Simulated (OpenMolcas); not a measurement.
# C3O2 (carbon suboxide), step by step

We compute a single-point energy (UHF/6-311+G**), then a single-point energy (CASSCF(2,2)/6-311+G**), then the energy (CASPT2(2,2)/6-311+G**), then a single-point energy, then a single-point energy (SC-NEVPT2(2,2)/6-311+G**), then a single-point energy, then a single-point energy (MC-PDFT[tPBE](2,2)/6-311+G**) of C3O2 (carbon suboxide). 

Program for the calculation: OpenMolcas 26.06.

## Step 1: The system as given

C3O2: 5 atoms, total charge 0, spin state singlet. As SMILES, `O=C=C=C=O`. The O1–C2 distance was set to 2.080 Å, away from the relaxed value. At this shape a bond of the SMILES string is far longer than usual.

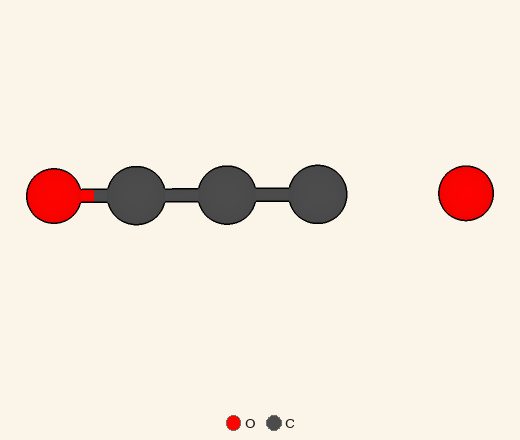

Viewed from a chosen angle; oxygen red, carbon dark grey.

## Step 2: A single-point energy at UHF/6-311+G(d,p) (run 1)

The input, step1.input:

```
&gateway
 baslib=$CurrDir
 basisset
 O.6-311pGss....
 O1 0.423875 -2.848205 1.733119 angstrom
 O5 -0.287900 2.037500 -1.269700 angstrom
 End of Basis
 basisset
 C.6-311pGss....
 C2 0.166300 -1.090000 0.652600 angstrom
 C3 0.008600 -0.014800 -0.008100 angstrom
 C4 -0.146600 1.060500 -0.669200 angstrom
 End of Basis

&seward

&scf
 uhf
 scramble=0.25
 prorbitals=1 2
```

The basis set 6-311+G** is read from a file made from the Basis Set Exchange's data (not shown).

On the command line:

```bash
$ export MOLCAS_MEM=1860
$ pymolcas step1.input > step1.log
```

Log:

```text
--- Start Module: gateway ---
[...]
--- Stop Module: gateway /rc=_RC_ALL_IS_WELL_ ---
--- Start Module: seward ---
[...]
      Basis functions          110
--- Stop Module: seward /rc=_RC_ALL_IS_WELL_ ---
[...]
--- Start Module: scf ---
[...]
       Convergence after  40 Iterations
[...]
::    Total SCF energy                               -263.1244257833
[...]
      Total spin, S                                     0.5973643608
[...]
      Total electronic charge=   34.000000
      Total            charge=   -0.000000
[...]
      Dipole Moment (debye):
      Origin of the operator (angstrom)=    0.0370   -0.1985    0.1047
                   X= -2.8017E-01               Y=  1.9227E+00               Z= -1.1820E+00           Total=  2.2743E+00
      Quadrupole Moment (debye*angstrom):
[...]
--- Stop Module: scf /rc=_RC_ALL_IS_WELL_ ---
[...]
```

It took 37 s on 1 thread of Intel Xeon Platinum 8375C at 2.90GHz (Ice Lake), shared host; peak memory 0.65 GiB.

## Step 3: A single-point energy at CASSCF(2,2)/6-311+G(d,p) (run 2)

The input, step2.inp:

```
&gateway
 baslib = $CurrDir
 basisset
 O.6-311pGss....
 O1 0.423875 -2.848205 1.733119 angstrom
 O5 -0.287900 2.037500 -1.269700 angstrom
 End of Basis
 basisset
 C.6-311pGss....
 C2 0.166300 -1.090000 0.652600 angstrom
 C3 0.008600 -0.014800 -0.008100 angstrom
 C4 -0.146600 1.060500 -0.669200 angstrom
 End of Basis

&seward

&rasscf
 fileorb = $CurrDir/step1.UnaOrb
 spin = 1
 nactel = 2 0 0
 inactive = 16
 ras2 = 2
 orblisting = Nothing
```

The basis set 6-311+G** is read from a file made from the Basis Set Exchange's data (not shown).

On the command line:

```bash
$ export MOLCAS_MEM=1860
$ pymolcas step2.inp > step2.log
```

Log:

```text
--- Start Module: gateway ---
[...]
--- Stop Module: gateway /rc=_RC_ALL_IS_WELL_ ---
--- Start Module: seward ---
[...]
      Basis functions          110
--- Stop Module: seward /rc=_RC_ALL_IS_WELL_ ---
[...]
--- Start Module: rasscf ---
[...]
      Number of active orbitals                  2
[...]
      Spin quantum number                      0.0
[...]
      Active orbitals                            2
[...]
      Number of CSFs                             3
[...]
      Number of root(s) required                 1
[...]
      Convergence after 13 iterations
[...]
      printout of CI-coefficients larger than  0.05 for root  1
      energy=    -263.095162
      conf/sym  11     Coeff  Weight
             1  20   0.95863 0.91898
             3  02  -0.28464 0.08102
      Natural orbitals and occupation numbers for root  1
      sym 1:   1.837954   0.162046
      ************************************************************************************************************************
      *                                                    Final results                                                     *
[...]
::    RASSCF root number  1 Total energy:   -263.09516162
[...]
      Total electronic charge=   34.000000
      Total            charge=   -0.000000
[...]
      Dipole Moment (debye):
      Origin of the operator (angstrom)=    0.0370   -0.1985    0.1047
                   X= -4.0295E-01               Y=  2.7641E+00               Z= -1.6991E+00           Total=  3.2695E+00
      Quadrupole Moment (debye*angstrom):
[...]
--- Stop Module: rasscf /rc=_RC_ALL_IS_WELL_ ---
[...]
```

It took 21 s on 1 thread of Intel Xeon Platinum 8375C at 2.90GHz (Ice Lake), shared host; peak memory 0.65 GiB.

## Step 4: A single-point energy at CASPT2(2,2)/6-311+G(d,p) (run 3)

The input, step3.input:

```
>>> EXPORT MOLCAS_PRINT=2
&GATEWAY
BasLib
$CurrDir
BasisSet
O.6-311pGss....
O1 0.423875 -2.848205 1.733119 angstrom
O5 -0.287900 2.037500 -1.269700 angstrom
End of Basis
BasisSet
C.6-311pGss....
C2 0.166300 -1.090000 0.652600 angstrom
C3 0.008600 -0.014800 -0.008100 angstrom
C4 -0.146600 1.060500 -0.669200 angstrom
End of Basis
&SEWARD
&RASSCF
FileOrb
$CurrDir/step2.RasOrb
Spin
1
Nactel
2 0 0
Inactive
16
Ras2
2
OrbListing
Nothing
&CASPT2
IPEA
0.25
Imaginary
0.1
Frozen
5
```

The basis set 6-311+G** is read from a file made from the Basis Set Exchange's data (not shown).

On the command line:

```bash
$ export MOLCAS_MEM=1860
$ pymolcas step3.input > step3.log
```

Log:

```text
--- Start Module: gateway ---
[...]
--- Stop Module: gateway /rc=_RC_ALL_IS_WELL_ ---
[...]
      Basis functions          110
[...]
--- Start Module: rasscf ---
[...]
      Number of active orbitals                  2
[...]
      Spin quantum number                      0.0
[...]
      Active orbitals                            2
[...]
      Number of CSFs                             3
[...]
      Number of root(s) required                 1
[...]
      Convergence after  4 iterations
[...]
      printout of CI-coefficients larger than  0.05 for root  1
      energy=    -263.095162
      conf/sym  11     Coeff  Weight
             1  20   0.95863 0.91898
             3  02  -0.28464 0.08102
      Natural orbitals and occupation numbers for root  1
      sym 1:   1.837956   0.162044
      ************************************************************************************************************************
      *                                                    Final results                                                     *
[...]
::    RASSCF root number  1 Total energy:   -263.09516162
[...]
      Total electronic charge=   34.000000
      Total            charge=   -0.000000
[...]
      Dipole Moment (debye):
      Origin of the operator (angstrom)=    0.0370   -0.1985    0.1047
                   X= -4.0296E-01               Y=  2.7642E+00               Z= -1.6991E+00           Total=  3.2696E+00
      Quadrupole Moment (debye*angstrom):
[...]
--- Stop Module: rasscf /rc=_RC_ALL_IS_WELL_ ---
[...]
--- Start Module: caspt2 ---
[...]
 ###    WARNING: User changed nr of frozen orbitals.                         ###
 ###############################################################################
[...]
      E2 (Variational):          -0.7263042817
      Total energy:            -263.8214658970
[...]
      Reference weight:           0.79448
[...]
::    CASPT2 Root  1     Total energy:   -263.82146590
[...]
--- Stop Module: caspt2 /rc=_RC_ALL_IS_WELL_ ---
[...]
```

It took 16 s on 1 thread of Intel Xeon Platinum 8375C at 2.90GHz (Ice Lake), shared host; peak memory 0.65 GiB.

## Step 5: The energy at CASPT2[IPEA 0](2,2)/6-311+G(d,p) (run 4)

The input, step4.inp:

```
&gateway
 baslib=$CurrDir
 basisset
 O.6-311pGss....
 O1 0.423875 -2.848205 1.733119 angstrom
 O5 -0.287900 2.037500 -1.269700 angstrom
 End of Basis
 basisset
 C.6-311pGss....
 C2 0.166300 -1.090000 0.652600 angstrom
 C3 0.008600 -0.014800 -0.008100 angstrom
 C4 -0.146600 1.060500 -0.669200 angstrom
 End of Basis

&seward

&rasscf
 fileorb=$CurrDir/step2.RasOrb
 spin=1
 nactel=2 0 0
 inactive=16
 ras2=2
 orblisting=Nothing

&caspt2
 ipea=0
 imaginary=0.1
 frozen=5
```

The basis set 6-311+G** is read from a file made from the Basis Set Exchange's data (not shown).

On the command line:

```bash
$ export MOLCAS_MEM=1860
$ pymolcas step4.inp > step4.log
```

Log:

```text
--- Start Module: gateway ---
[...]
--- Stop Module: gateway /rc=_RC_ALL_IS_WELL_ ---
[...]
      Basis functions          110
[...]
--- Start Module: rasscf ---
[...]
      Number of active orbitals                  2
[...]
      Spin quantum number                      0.0
[...]
      Active orbitals                            2
[...]
      Number of CSFs                             3
[...]
      Number of root(s) required                 1
[...]
      Convergence after  4 iterations
[...]
      printout of CI-coefficients larger than  0.05 for root  1
      energy=    -263.095162
      conf/sym  11     Coeff  Weight
             1  20   0.95863 0.91898
             3  02  -0.28464 0.08102
      Natural orbitals and occupation numbers for root  1
      sym 1:   1.837956   0.162044
      ************************************************************************************************************************
      *                                                    Final results                                                     *
[...]
::    RASSCF root number  1 Total energy:   -263.09516162
[...]
      Total electronic charge=   34.000000
      Total            charge=   -0.000000
[...]
      Dipole Moment (debye):
      Origin of the operator (angstrom)=    0.0370   -0.1985    0.1047
                   X= -4.0296E-01               Y=  2.7642E+00               Z= -1.6991E+00           Total=  3.2696E+00
      Quadrupole Moment (debye*angstrom):
[...]
--- Stop Module: rasscf /rc=_RC_ALL_IS_WELL_ ---
[...]
--- Start Module: caspt2 ---
[...]
 ###    WARNING: User changed nr of frozen orbitals.                         ###
 ###############################################################################
[...]
      E2 (Variational):          -0.7289817757
      Total energy:            -263.8241433910
[...]
      Reference weight:           0.79282
[...]
::    CASPT2 Root  1     Total energy:   -263.82414339
[...]
--- Stop Module: caspt2 /rc=_RC_ALL_IS_WELL_ ---
[...]
```

Wall time 15 s (1 thread of Intel Xeon Platinum 8375C at 2.90GHz (Ice Lake), shared host); peak memory 0.65 GiB.

## Step 6: A single-point energy at SC-NEVPT2(2,2)/6-311+G(d,p) (run 5)

The input, step5.inp:

```
&GATEWAY
  BasLib=$CurrDir
  BasisSet
  O.6-311pGss....
  O1 0.423875 -2.848205 1.733119 angstrom
  O5 -0.287900 2.037500 -1.269700 angstrom
  End of Basis
  BasisSet
  C.6-311pGss....
  C2 0.166300 -1.090000 0.652600 angstrom
  C3 0.008600 -0.014800 -0.008100 angstrom
  C4 -0.146600 1.060500 -0.669200 angstrom
  End of Basis

&SEWARD

&RASSCF
  FileOrb=$CurrDir/step2.RasOrb
  Spin=1
  Nactel=2 0 0
  Inactive=16
  Ras2=2
  OrbListing=Nothing

&CASPT2
  SC-NEVPT2
  Frozen=5
```

The basis set 6-311+G** is read from a file made from the Basis Set Exchange's data (not shown).

On the command line:

```bash
$ export MOLCAS_MEM=1860
$ pymolcas step5.inp > step5.log
```

Log:

```text
--- Start Module: gateway ---
[...]
--- Stop Module: gateway /rc=_RC_ALL_IS_WELL_ ---
[...]
      Basis functions          110
[...]
--- Start Module: rasscf ---
[...]
      Number of active orbitals                  2
[...]
      Spin quantum number                      0.0
[...]
      Active orbitals                            2
[...]
      Number of CSFs                             3
[...]
      Number of root(s) required                 1
[...]
      Convergence after  4 iterations
[...]
      printout of CI-coefficients larger than  0.05 for root  1
      energy=    -263.095162
      conf/sym  11     Coeff  Weight
             1  20   0.95863 0.91898
             3  02  -0.28464 0.08102
      Natural orbitals and occupation numbers for root  1
      sym 1:   1.837956   0.162044
      ************************************************************************************************************************
      *                                                    Final results                                                     *
[...]
::    RASSCF root number  1 Total energy:   -263.09516162
[...]
      Total electronic charge=   34.000000
      Total            charge=   -0.000000
[...]
      Dipole Moment (debye):
      Origin of the operator (angstrom)=    0.0370   -0.1985    0.1047
                   X= -4.0296E-01               Y=  2.7642E+00               Z= -1.6991E+00           Total=  3.2696E+00
      Quadrupole Moment (debye*angstrom):
[...]
--- Stop Module: rasscf /rc=_RC_ALL_IS_WELL_ ---
[...]
--- Start Module: caspt2 ---
[...]
 ###    WARNING: User changed nr of frozen orbitals.                         ###
 ###############################################################################
[...]
      E2 (Variational):          -0.7242865513
[...]
      E2 (Variational):          -0.7242759752
      Total energy:            -263.8194375904
[...]
      Reference weight:           0.79332
[...]
::    SC-NEVPT2 Root  1     Total energy:   -263.81943759
[...]
--- Stop Module: caspt2 /rc=_RC_ALL_IS_WELL_ ---
[...]
```

It took 14 s on 1 thread of Intel Xeon Platinum 8375C at 2.90GHz (Ice Lake), shared host; peak memory 0.65 GiB.

## Step 7: A single-point energy at PC-NEVPT2(2,2)/6-311+G(d,p) (run 6)

The input, step6.inp:

```
&GATEWAY
BasLib = $CurrDir
BasisSet
O.6-311pGss....
O1 0.423875 -2.848205 1.733119 angstrom
O5 -0.287900 2.037500 -1.269700 angstrom
End of Basis
BasisSet
C.6-311pGss....
C2 0.166300 -1.090000 0.652600 angstrom
C3 0.008600 -0.014800 -0.008100 angstrom
C4 -0.146600 1.060500 -0.669200 angstrom
End of Basis
&SEWARD
&RASSCF
FileOrb = $CurrDir/step2.RasOrb
Spin = 1
Nactel = 2 0 0
Inactive = 16
Ras2 = 2
OrbListing = Nothing
&CASPT2
PC-NEVPT2
Frozen = 5
```

The basis set 6-311+G** is read from a file made from the Basis Set Exchange's data (not shown).

On the command line:

```bash
$ export MOLCAS_MEM=1860
$ pymolcas step6.inp > step6.log
```

Log:

```text
--- Start Module: gateway ---
[...]
--- Stop Module: gateway /rc=_RC_ALL_IS_WELL_ ---
[...]
      Basis functions          110
[...]
--- Start Module: rasscf ---
[...]
      Number of active orbitals                  2
[...]
      Spin quantum number                      0.0
[...]
      Active orbitals                            2
[...]
      Number of CSFs                             3
[...]
      Number of root(s) required                 1
[...]
      Convergence after  4 iterations
[...]
      printout of CI-coefficients larger than  0.05 for root  1
      energy=    -263.095162
      conf/sym  11     Coeff  Weight
             1  20   0.95863 0.91898
             3  02  -0.28464 0.08102
      Natural orbitals and occupation numbers for root  1
      sym 1:   1.837956   0.162044
      ************************************************************************************************************************
      *                                                    Final results                                                     *
[...]
::    RASSCF root number  1 Total energy:   -263.09516162
[...]
      Total electronic charge=   34.000000
      Total            charge=   -0.000000
[...]
      Dipole Moment (debye):
      Origin of the operator (angstrom)=    0.0370   -0.1985    0.1047
                   X= -4.0296E-01               Y=  2.7642E+00               Z= -1.6991E+00           Total=  3.2696E+00
      Quadrupole Moment (debye*angstrom):
[...]
--- Stop Module: rasscf /rc=_RC_ALL_IS_WELL_ ---
[...]
--- Start Module: caspt2 ---
[...]
 ###    WARNING: User changed nr of frozen orbitals.                         ###
 ###############################################################################
[...]
      E2 (Variational):          -0.7242865513
[...]
      E2 (Variational):          -0.7242759752
      Total energy:            -263.8194375904
[...]
      Reference weight:           0.79332
[...]
::    PC-NEVPT2 Root  1     Total energy:   -263.81944817
[...]
--- Stop Module: caspt2 /rc=_RC_ALL_IS_WELL_ ---
[...]
```

Run time: 14 s. Hardware: 1 thread of Intel Xeon Platinum 8375C at 2.90GHz (Ice Lake), shared host; peak memory 0.65 GiB.

## Step 8: A single-point energy at MC-PDFT[tPBE](2,2)/6-311+G(d,p) (run 7)

The input, step7.input:

```
&GATEWAY
  BasLib=$CurrDir
  BasisSet
  O.6-311pGss....
  O1 0.423875 -2.848205 1.733119 angstrom
  O5 -0.287900 2.037500 -1.269700 angstrom
  End of Basis
  BasisSet
  C.6-311pGss....
  C2 0.166300 -1.090000 0.652600 angstrom
  C3 0.008600 -0.014800 -0.008100 angstrom
  C4 -0.146600 1.060500 -0.669200 angstrom
  End of Basis

&SEWARD

&RASSCF
  FileOrb=$CurrDir/step2.RasOrb
  Spin=1
  Nactel=2 0 0
  Inactive=16
  Ras2=2
  OrbListing=Nothing

&MCPDFT
  KSDFT=T:PBE
```

The basis set 6-311+G** is read from a file made from the Basis Set Exchange's data (not shown).

On the command line:

```bash
$ export MOLCAS_MEM=1860
$ pymolcas step7.input > step7.log
```

Log:

```text
--- Start Module: gateway ---
[...]
--- Stop Module: gateway /rc=_RC_ALL_IS_WELL_ ---
[...]
      Basis functions          110
[...]
--- Start Module: rasscf ---
[...]
      Number of active orbitals                  2
[...]
      Spin quantum number                      0.0
[...]
      Active orbitals                            2
[...]
      Number of CSFs                             3
[...]
      Number of root(s) required                 1
[...]
      Convergence after  4 iterations
[...]
      printout of CI-coefficients larger than  0.05 for root  1
      energy=    -263.095162
      conf/sym  11     Coeff  Weight
             1  20   0.95863 0.91898
             3  02  -0.28464 0.08102
      Natural orbitals and occupation numbers for root  1
      sym 1:   1.837956   0.162044
      ************************************************************************************************************************
      *                                                    Final results                                                     *
[...]
::    RASSCF root number  1 Total energy:   -263.09516162
[...]
      Total electronic charge=   34.000000
      Total            charge=   -0.000000
[...]
      Dipole Moment (debye):
      Origin of the operator (angstrom)=    0.0370   -0.1985    0.1047
                   X= -4.0296E-01               Y=  2.7642E+00               Z= -1.6991E+00           Total=  3.2696E+00
      Quadrupole Moment (debye*angstrom):
[...]
--- Stop Module: rasscf /rc=_RC_ALL_IS_WELL_ ---
[...]
--- Start Module: mcpdft ---
[...]
 ###    WARNING: Deprecation warning: KSDF should be replaced                ###
 ###    with FUNC keyword                                                    ###
 ###############################################################################
[...]
::    MCPDFT root number  1 Total energy:   -264.16346015
--- Stop Module: mcpdft /rc=_RC_ALL_IS_WELL_ ---
[...]
```

Run time: 13 s. Hardware: 1 thread of Intel Xeon Platinum 8375C at 2.90GHz (Ice Lake), shared host; peak memory 0.65 GiB.

## Step 9: Results

| quantity | value |
| --- | --- |
| run 1, UHF/6-311+G**: total energy | -263.12443 Eh |
| run 1, UHF/6-311+G**: dipole moment | 2.27 D |
| run 1, UHF/6-311+G**: HOMO energy | -12.15 eV |
| run 1, UHF/6-311+G**: LUMO energy | 0.42 eV |
| run 1, UHF/6-311+G**: HOMO–LUMO gap | 12.58 eV |
| run 1, UHF/6-311+G**: ⟨S²⟩ | 0.954 |
| run 2, CASSCF(2,2)/6-311+G**: total energy | -263.09516 Eh |
| run 2, CASSCF(2,2)/6-311+G**: dipole moment (CASSCF density) | 3.27 D |
| run 3, CASPT2(2,2)/6-311+G**: total energy | -263.82147 Eh |
| run 3, CASPT2(2,2)/6-311+G**: dipole moment (CASSCF density) | 3.27 D |
| run 4, CASPT2[IPEA 0](2,2)/6-311+G**: total energy | -263.82414 Eh |
| run 4, CASPT2[IPEA 0](2,2)/6-311+G**: dipole moment (CASSCF density) | 3.27 D |
| run 5, SC-NEVPT2(2,2)/6-311+G**: total energy | -263.81944 Eh |
| run 5, SC-NEVPT2(2,2)/6-311+G**: dipole moment (CASSCF density) | 3.27 D |
| run 6, PC-NEVPT2(2,2)/6-311+G**: total energy | -263.81945 Eh |
| run 6, PC-NEVPT2(2,2)/6-311+G**: dipole moment (CASSCF density) | 3.27 D |
| run 7, MC-PDFT[tPBE](2,2)/6-311+G**: total energy | -264.16346 Eh |
| run 7, MC-PDFT[tPBE](2,2)/6-311+G**: dipole moment (CASSCF density) | 3.27 D |

What this shows: ⟨S²⟩ (run 1, UHF/6-311+G**) is 0.95 where a pure singlet has 0.00: the reference is spin-contaminated. Mulliken charges (run 1, UHF/6-311+G**) run from -2.45 on C2 to +3.21 on C3; in a basis this large or diffuse they mean little. Mulliken charges (run 2, CASSCF(2,2)/6-311+G**) run from -2.81 on C2 to +3.49 on C3; in a basis this large or diffuse they mean little. Mulliken charges (run 4, CASPT2[IPEA 0](2,2)/6-311+G**) of the CASSCF density run from -2.81 on C2 to +3.49 on C3; in a basis this large or diffuse they mean little.
